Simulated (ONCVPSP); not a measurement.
**Pseudopotential generation for As: ONCV, PBEsol**

Do these settings give a usable potential? It is generated, then checked for transferability, scattering, ghosts and hardness.

Method: ONCVPSP 4.0.1.1 (patched build), PBEsol, scalar-relativistic.

## Step 1: The design

Typed settings, in words:

```
element                 : arsenic (As, Z = 33)
type                    : optimised norm-conserving Vanderbilt (ONCV)
frozen core             : [Ne]
valence charge          : 23
reference configuration : 3s2 3p6 3d10 4s2 4p2 (charge +1)
partial waves           : 3s+4s: rc 0.95 bohr, ncon 4, nbas 7, qcut 16.4 1/bohr, 3 projectors, debl 1.5 Ha; 3p+4p: rc 1.00 bohr, ncon 4, nbas 7, qcut 17.1 1/bohr, 3 projectors, debl 3.7 Ha; 3d: rc 0.75 bohr, ncon 4, nbas 8, qcut 17 1/bohr, 1 projector
local potential         : polynomial inside 0.55 bohr (lpopt 5, dvloc0 3 Ha)
core correction         : Teter function, fcfact 6, rcfact 1.75
```

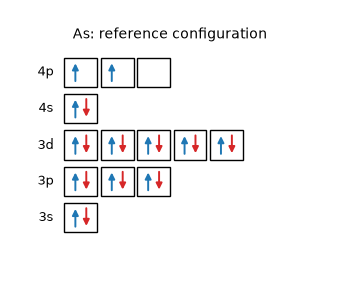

The outer shells as boxes. The arrows follow Hund's rule for the drawing; the calculation itself is spin-unpolarised.

An earlier all-electron run gives the scale for the radii.

All-electron outer shells of the reference configuration (PBEsol, scalar-relativistic, ld1.x):

```json
{"shell": "2s", "level (eV)": "-1495.37", "outermost node (bohr)": "0.06", "outermost maximum (bohr)": "0.17"}
{"shell": "2p", "level (eV)": "-1312.82", "outermost node (bohr)": "–", "outermost maximum (bohr)": "0.14"}
{"shell": "3s", "level (eV)": "-199.69", "outermost node (bohr)": "0.25", "outermost maximum (bohr)": "0.52"}
{"shell": "3p", "level (eV)": "-143.25", "outermost node (bohr)": "0.22", "outermost maximum (bohr)": "0.52"}
{"shell": "3d", "level (eV)": "-50.41", "outermost node (bohr)": "–", "outermost maximum (bohr)": "0.47"}
{"shell": "4s", "level (eV)": "-23.38", "outermost node (bohr)": "0.73", "outermost maximum (bohr)": "1.59"}
{"shell": "4p", "level (eV)": "-13.36", "outermost node (bohr)": "0.78", "outermost maximum (bohr)": "1.90"}
```

## Step 2: The generation run

As.dat

```
# ATOM AND REFERENCE CONFIGURATION
# atsym  z   nc   nv     iexc    psfile
  As 33.00    3    5  -116133      upf
#
#   n    l    f
    1    0    2.00
    2    0    2.00
    2    1    6.00
    3    0    2.00
    3    1    6.00
    3    2   10.00
    4    0    2.00
    4    1    2.00
#
# PSEUDOPOTENTIAL AND OPTIMIZATION
# lmax
    2
#
#   l,   rc,      ep,       ncon, nbas, qcut
    0    0.95    0.00    4    7   16.40
    1    1.00    0.00    4    7   17.10
    2    0.75    0.00    4    8   17.00
#
# LOCAL POTENTIAL
# lloc, lpopt,  rc(5),   dvloc0
    4    5    0.55    3.00
#
# VANDERBILT-KLEINMAN-BYLANDER PROJECTORs
# l, nproj, debl
    0    3    1.50
    1    3    3.70
    2    1    3.50
#
# MODEL CORE CHARGE
# icmod, fcfact, rcfact
    3    6.00    1.75
#
# LOG DERIVATIVE ANALYSIS
# epsh1, epsh2, depsh
   -9.00    5.00    0.04
#
# OUTPUT GRID
# rlmax, drl
    6.00    0.01
#
# TEST CONFIGURATIONS
# ncnf
    4
# nvcnf
#   n    l    f
    5
    3    0    2.00
    3    1    6.00
    3    2   10.00
    4    0    2.00
    4    1    3.00
#
    5
    3    0    2.00
    3    1    6.00
    3    2   10.00
    4    0    2.00
    4    1    1.00
#
    5
    3    0    2.00
    3    1    6.00
    3    2   10.00
    4    0    2.00
    4    1    0.00
#
    5
    3    0    2.00
    3    1    6.00
    3    2   10.00
    4    0    1.00
    4    1    3.00
#
```

On the command line:

```bash
$ oncvpsp.x < As.dat > As.out
```

The output, As.out (without the consistency checks and plot data):

```text
ONCVPSP  (Optimized Norm-Conservinng Vanderbilt PSeudopotential)
scalar-relativistic version 4.0.1.1, modified

#   n    l    f        energy (Ha)
    1    0    2.00    -4.3070007E+02
    2    0    2.00    -5.4954025E+01
    2    1    6.00    -4.8245256E+01
    3    0    2.00    -7.3385146E+00
    3    1    6.00    -5.2643729E+00
    3    2   10.00    -1.8524255E+00
    4    0    2.00    -8.5928805E-01
    4    1    2.00    -4.9084431E-01

Reference configufation results
  iterations    23
  all-electron total energy (Ha)   -2.25887006D+03

Begin loop to  construct optimized pseudo wave functions
and semi-local pseudopoentials for all angular momenta

   Wellstate for l =  0  n =  5
     eigenvalue =   0.6407
     asymptotic potential =   1.1407
     half-point radius =  2.7739

Calculating optimized projector #   1

 for l=   0

    Fraction of norm inside rc  0.929363
    Optimizing pswf for qcut=  16.40 a_B^-1,  ecut= 134.50 Ha
    Residual kinetic energy error=  1.23D-07 Ha

    Energy error per electron        Cutoff
         Ha          eV             Ha
         0.01000     0.27211       65.95
         0.00100     0.02721       84.28
         0.00010     0.00272       99.84
         0.00001     0.00027      112.84

Calculating optimized projector #   2

 for l=   0

    Fraction of norm inside rc  0.055406
    Optimizing pswf for qcut=  16.40 a_B^-1,  ecut= 134.50 Ha
    Residual kinetic energy error=  3.14D-08 Ha

    Energy error per electron        Cutoff
         Ha          eV             Ha
         0.01000     0.27211       52.73
         0.00100     0.02721       74.97
         0.00010     0.00272       92.93
         0.00001     0.00027      107.56

Calculating optimized projector #   3

 for l=   0

    Fraction of norm inside rc  0.027851
    Optimizing pswf for qcut=  16.40 a_B^-1,  ecut= 134.50 Ha
    Residual kinetic energy error=  1.92D-08 Ha

    Energy error per electron        Cutoff
         Ha          eV             Ha
         0.01000     0.27211       45.94
         0.00100     0.02721       70.51
         0.00010     0.00272       89.75
         0.00001     0.00027      105.28

   Wellstate for l =  1  n =  6
     eigenvalue =   3.2092
     asymptotic potential =   3.7092
     half-point radius =  2.8367

Calculating optimized projector #   1

 for l=   1

    Fraction of norm inside rc  0.925925
    Optimizing pswf for qcut=  17.08 a_B^-1,  ecut= 145.91 Ha
    Residual kinetic energy error=  4.29D-08 Ha

    Energy error per electron        Cutoff
         Ha          eV             Ha
         0.01000     0.27211       54.53
         0.00100     0.02721       68.84
         0.00010     0.00272       81.12
         0.00001     0.00027       91.29

Calculating optimized projector #   2

 for l=   1

    Fraction of norm inside rc  0.037305
    Optimizing pswf for qcut=  17.08 a_B^-1,  ecut= 145.91 Ha
    Residual kinetic energy error=  2.52D-09 Ha

    Energy error per electron        Cutoff
         Ha          eV             Ha
         0.01000     0.27211       39.12
         0.00100     0.02721       54.71
         0.00010     0.00272       68.32
         0.00001     0.00027       79.67

Calculating optimized projector #   3

 for l=   1

    Fraction of norm inside rc  0.033041
    Optimizing pswf for qcut=  17.08 a_B^-1,  ecut= 145.91 Ha
    Residual kinetic energy error=  4.11D-09 Ha

    Energy error per electron        Cutoff
         Ha          eV             Ha
         0.01000     0.27211       39.92
         0.00100     0.02721       55.16
         0.00010     0.00272       68.26
         0.00001     0.00027       79.10

Calculating optimized projector #   1

 for l=   2

    Fraction of norm inside rc  0.668356
    Optimizing pswf for qcut=  16.99 a_B^-1,  ecut= 144.34 Ha
    Residual kinetic energy error=  8.25D-04 Ha

    Energy error per electron        Cutoff
         Ha          eV             Ha
         0.01000     0.27211      121.68
         0.00100     0.02721      142.38
         0.00010     0.00272      387.11
         0.00001     0.00027      514.54

Construct Vanderbilt / Kleinmman-Bylander projectors

B matrix Hermiticity error, ll=   0
   1   2    1.3905E-03
   1   3   -1.1831E-03
   2   3    7.9094E-05

  Orthonormal projector coefficients  5.2150E+01  1.0767E+01  1.2796E+00

B matrix Hermiticity error, ll=   1
   1   2    7.4957E-04
   1   3    1.1027E-03
   2   3   -1.4815E-04

  Orthonormal projector coefficients  1.9085E+01  4.1070E+00  3.5933E-01

Model core correction analysis
  based on d2Exc/dn_idn_j

d2excae - all-electron derivatives

   -4.685075D-02   -4.421596D-02   -3.662020D-02   -3.366296D-03
   -1.942489D-03
   -4.421607D-02   -4.322992D-02   -3.621550D-02   -3.888512D-03
   -2.236535D-03
   -3.662046D-02   -3.621565D-02   -3.588863D-02   -6.476351D-03
   -3.688603D-03
   -3.366227D-03   -3.888382D-03   -6.475872D-03   -3.504065D-02
   -3.002836D-02
   -1.942496D-03   -2.236525D-03   -3.688462D-03   -3.002720D-02
   -3.146601D-02

d2excps - pseudofunction derivatives with no core correction

   -4.813610D-02   -4.591393D-02   -4.148025D-02   -3.624488D-03
   -2.140863D-03
   -4.591401D-02   -4.450492D-02   -4.086021D-02   -4.101784D-03
   -2.359530D-03
   -4.148046D-02   -4.086029D-02   -3.897417D-02   -6.849349D-03
   -3.947865D-03
   -3.624288D-03   -4.101653D-03   -6.848876D-03   -3.506877D-02
   -3.004577D-02
   -2.140869D-03   -2.359521D-03   -3.947730D-03   -3.004461D-02
   -3.147421D-02

rms 2nd derivative error    2.094733E-03

rmatch, rhocmatch    0.2880  162.0090

Teter function model core charge with specified parameters

d2excps - pseudofunction derivatives with core correction

   -3.972505D-02   -3.872200D-02   -3.509353D-02   -2.783121D-03
   -1.641919D-03
   -3.872203D-02   -3.795275D-02   -3.475437D-02   -3.391170D-03
   -1.910746D-03
   -3.509364D-02   -3.475445D-02   -3.297612D-02   -6.231014D-03
   -3.538411D-03
   -2.783025D-03   -3.391020D-03   -6.230526D-03   -3.498472D-02
   -2.999656D-02
   -1.641909D-03   -1.910725D-03   -3.538265D-03   -2.999540D-02
   -3.144353D-02

rms 2nd derivative error    2.515121E-03

Pseudoatom total energy -331.520323

Diagnostic tests using Vanderbilt-Kleinman-Bylander pseudopotentials
  1 or more projectors used as specified by nproj input data

   l    rcore       rmatch      e in        delta e   norm test  slope test

   0   0.9526348   0.9815589  -7.3385146   0.0000194   1.0003359   1.0003244
   0   0.9526348   0.9815589  -0.8592881   0.0000340   1.0001077   1.0000836
   0   0.9526348   0.9815589   0.6407119   0.0002318   1.0005938   1.0005938

   1   1.0053292   1.0358531  -5.2643729   0.0000336   1.0003029   1.0003197
   1   1.0053292   1.0358531  -0.4908443   0.0000290   1.0001296   1.0000933
   1   1.0053292   1.0358531   3.2091557   0.0004703   1.0005066   1.0005066

   2   0.7544061   0.7773115  -1.8524255  -0.0000211   1.0000007   1.0000376

 Testing for bound ghosts
   n   l    E NL Schr. Eq   E Basis Diag.   E Cutoff

   1   0       -7.338495       -7.338491    290.80
   2   0       -0.859254       -0.657727    290.80

   2   1       -5.264339       -5.264327    300.83
   3   1       -0.490815       -0.210007    300.83

   3   2       -1.852447       -1.839178    453.27

 Testing for highly-localized positive-energy ghosts
       l    <radius>/rc     E Basis Diag.   E Cutoff

       0        0.934451       55.244308    290.80  WARNING - GHOST(+)

Test configuration 0

   n   l     f        eae           eps        diff
   1   0  2.0000 -430.70007122
   2   0  2.0000  -54.95402540
   2   1  6.0000  -48.24525576
   3   0  2.0000   -7.33851464   -7.33849528    1.94D-05
   3   1  6.0000   -5.26437289   -5.26433933    3.36D-05
   3   2 10.0000   -1.85242548   -1.85244655   -2.11D-05
   4   0  2.0000   -0.85928805   -0.85925403    3.40D-05
   4   1  2.0000   -0.49084431   -0.49081526    2.90D-05

    Total energies and differences
      AE_ref= -2.25887006D+03  AE_tst= -2.25887006D+03  dif=  0.00D+00
      PS_ref= -3.31520323D+02  PS_tst= -3.31520323D+02  dif= -4.55D-13
      PSP excitation error=  4.55D-13

Test configuration 1

   n   l     f        eae           eps        diff
   1   0  2.0000 -430.33645609
   2   0  2.0000  -54.59333899
   2   1  6.0000  -47.88418540
   3   0  2.0000   -6.97891045   -6.97890055    9.89D-06
   3   1  6.0000   -4.90480894   -4.90481880   -9.86D-06
   3   2 10.0000   -1.49359592   -1.49358132    1.46D-05
   4   0  2.0000   -0.53298506   -0.53296114    2.39D-05
   4   1  3.0000   -0.19096982   -0.19095345    1.64D-05

    Total energies and differences
      AE_ref= -2.25887006D+03  AE_tst= -2.25920662D+03  dif= -3.37D-01
      PS_ref= -3.31520323D+02  PS_tst= -3.31856909D+02  dif= -3.37D-01
      PSP excitation error=  2.61D-05

Test configuration 2

   n   l     f        eae           eps        diff
   1   0  2.0000 -431.13499770
   2   0  2.0000  -55.38271398
   2   1  6.0000  -48.67472718
   3   0  2.0000   -7.76472608   -7.76472067    5.41D-06
   3   1  6.0000   -5.69044012   -5.69034534    9.48D-05
   3   2 10.0000   -2.27687320   -2.27698757   -1.14D-04
   4   0  2.0000   -1.23077025   -1.23072568    4.46D-05
   4   1  1.0000   -0.83408751   -0.83404183    4.57D-05

    Total energies and differences
      AE_ref= -2.25887006D+03  AE_tst= -2.25821072D+03  dif=  6.59D-01
      PS_ref= -3.31520323D+02  PS_tst= -3.30860921D+02  dif=  6.59D-01
      PSP excitation error= -5.95D-05

Test configuration 3

   n   l     f        eae           eps        diff
   1   0  2.0000 -431.62955638
   2   0  2.0000  -55.86714637
   2   1  6.0000  -49.16040720
   3   0  2.0000   -8.24496908   -8.24501016   -4.11D-05
   3   1  6.0000   -6.17039399   -6.17022127    1.73D-04
   3   2 10.0000   -2.75414620   -2.75442352   -2.77D-04
   4   0  2.0000   -1.63395919   -1.63390213    5.71D-05

    Total energies and differences
      AE_ref= -2.25887006D+03  AE_tst= -2.25719190D+03  dif=  1.68D+00
      PS_ref= -3.31520323D+02  PS_tst= -3.29842007D+02  dif=  1.68D+00
      PSP excitation error= -1.53D-04

Test configuration 4

   n   l     f        eae           eps        diff
   1   0  2.0000 -430.76353374
   2   0  2.0000  -55.01543961
   2   1  6.0000  -48.30652653
   3   0  2.0000   -7.40140620   -7.40149685   -9.07D-05
   3   1  6.0000   -5.32696659   -5.32703784   -7.13D-05
   3   2 10.0000   -1.91337433   -1.91353788   -1.64D-04
   4   0  1.0000   -0.89243358   -0.89240307    3.05D-05
   4   1  3.0000   -0.51744571   -0.51741962    2.61D-05

    Total energies and differences
      AE_ref= -2.25887006D+03  AE_tst= -2.25849834D+03  dif=  3.72D-01
      PS_ref= -3.31520323D+02  PS_tst= -3.31148579D+02  dif=  3.72D-01
      PSP excitation error= -1.94D-05
```

Wall time 6.6 s (1 thread of Neoverse-N1, shared host).

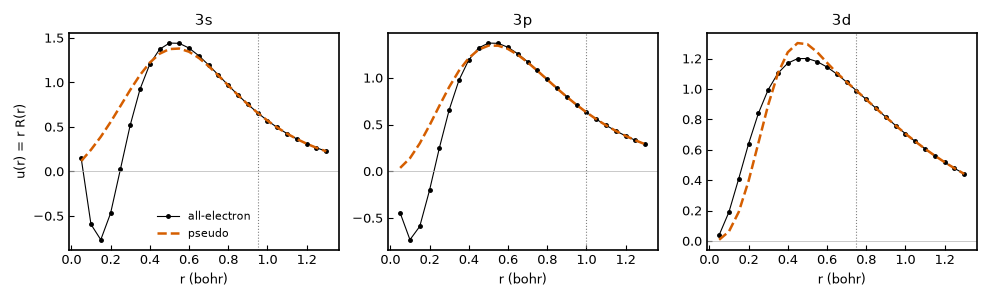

All-electron and pseudo partial waves (3s, 3p, 3d), with the matching radii dotted. The curves join 26 sampled radii, too few to resolve the innermost nodes.

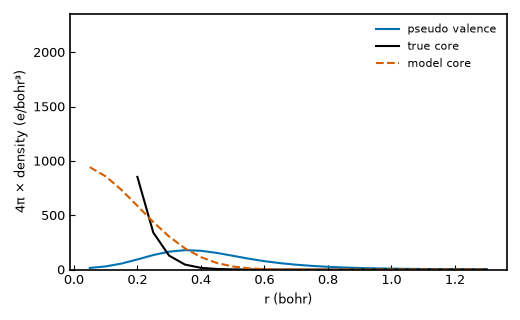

Valence density, true core and model core. The true core is left out near the nucleus, where the program caps it.

## Step 3: The configuration tests of the same run

The tests as a table, with energies relative to 3s2 3p6 3d10 4s2 4p2.

```csv
valence configuration,charge,ΔE all-electron (eV),error AE − PS (meV)
3s2 3p6 3d10 4s2 4p3,0,-9.158,+0.7
3s2 3p6 3d10 4s2 4p1,+2,17.942,-1.6
3s2 3p6 3d10 4s2 4p0,+3,45.665,-4.2
3s2 3p6 3d10 4s1 4p3,+1,10.115,-0.5
```

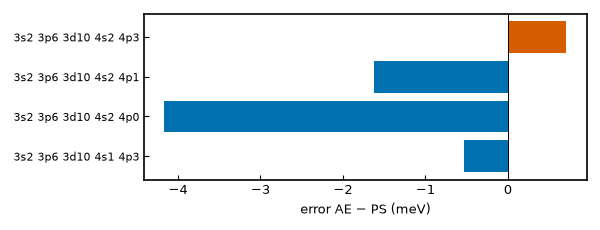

Error of the potential in each test configuration.

## Step 4: Scattering by logarithmic derivatives

Taken from the files of the generation run. The phase is arctan(r·R′/R) of the radial function R, unwrapped, with energies in Ha. A pole is an energy at which the radial function vanishes at the test radius. The pseudo phase is shifted by a multiple of π to meet the all-electron one at the reference energy. Levels narrower than the energy grid can be missing from the poles. The last column is the largest difference on the grid between −0.5 and +0.5 Ha.

| channel | radius (bohr) | reference (Ha) | poles AE | poles PS | window around the reference with phases within 0.05 rad (Ha) | largest difference near zero (rad) |
| --- | --- | --- | --- | --- | --- | --- |
| s | 0.96 | -0.86 | -5.90 | -5.90 | the whole range | 0.000 |
| p | 1.02 | -0.49 | -4.09 | -4.09 | the whole range | 0.000 |
| d | 0.76 | -1.85 | 2.17 | 2.31 | the whole range | 0.003 |

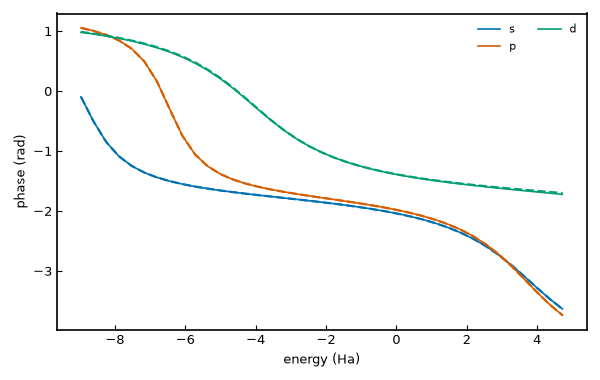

Phases by channel: all-electron solid, pseudo dashed.

## Step 5: Convergence and ghost test

From the same output: the cutoffs (Ha) at which the residual kinetic energy of the hardest occupied pseudo-wave falls to 1 and 0.1 mHa per electron are 142 Ha and 387 Ha.

The program's own ghost test: no bound ghost flagged; GHOST(+) flagged for s at 1503.3 eV.

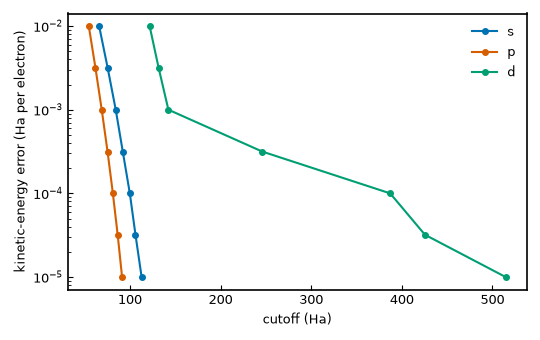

Convergence profile of the first projector's wave in each channel.

## Step 6: Summary of results

| quantity | value |
| --- | --- |
| cutoffs for 1 and 0.1 mHa per electron, occupied waves | 142 Ha and 387 Ha |
| bound ghosts | none found |
| GHOST(+) flags | s at 1503 eV |
| largest test error (AE − PS) | -4.2 meV, for 3s2 3p6 3d10 4s2 4p0 |
| largest phase difference near zero energy, channels read | 0.003 rad |
| rms error of d²Exc/dn², without and with the model core | 2.09 and 2.52 mHa |

In words: By total energies transferability is very good: the largest error is 4.2 meV on 45.7 eV, for 3s2 3p6 3d10 4s2 4p0. By its cutoff, 142 Ha for the looser tolerance, it is very hard. The tighter tolerance needs 387 Ha, and converged work needs a cutoff nearer that. At the looser tolerance the 3d wave is the slowest; 3s needs 84 Ha. No bound ghost shows below the valence levels. Near zero energy the phases of the channels with partial waves agree within 0.003 rad. The program also flags highly localised states, GHOST(+) (s).
